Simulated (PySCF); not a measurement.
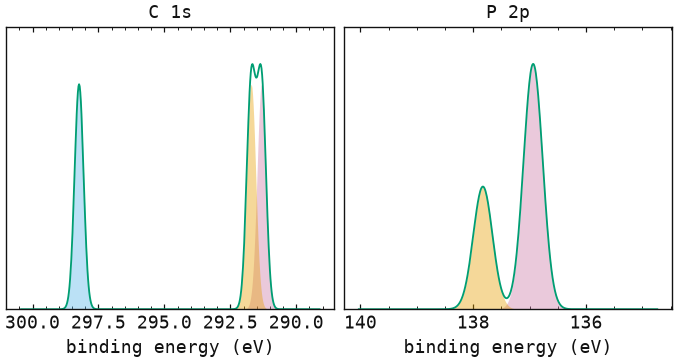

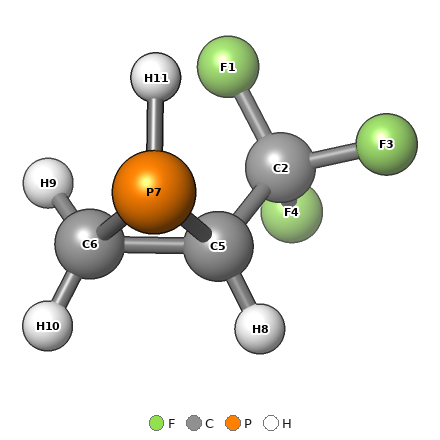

Simulated XPS of C₃H₄F₃P, SMILES FC(F)(F)[C@@H]1CP1. Vertical core-electron binding energies by ΔSCF (SCAN, pcX-2 on the ionised atom, pcseg-1 elsewhere, spin-free X2C; PySCF, at a GFN2-xTB geometry (no frequency check)), gas phase, against the vacuum level. One atom of each kind was ionised; within a panel, areas follow the number of like atoms and 2j + 1 (2p levels are split by first-order spin-orbit coupling, an approximation), each panel is scaled alone, Gaussians of 0.4 eV full width. Only the regions named are shown. Lines closer than the width merge in the curve.

Assign the components.

Answer.
| level | atoms | binding energy (eV) |
| --- | --- | --- |
| C 1s | C2 | 298.2 |
| C 1s | C5 | 291.7 |
| C 1s | C6 | 291.3 |
| P 2p1/2 | P7 | 137.8 |
| P 2p3/2 | P7 | 136.9 |

How large is the chemical shift across the C 1s region?

Answer. 6.9 eV, from C6 at 291.3 eV to C2 at 298.2 eV.

Caveats: the tight-binding geometry is rougher than a DFT one and adds to the error.

The PySCF run behind this (11 atoms in its input) took 56 s on one thread of Arm Neoverse V1, with a peak memory of 0.65 GiB. The host was shared with other jobs.
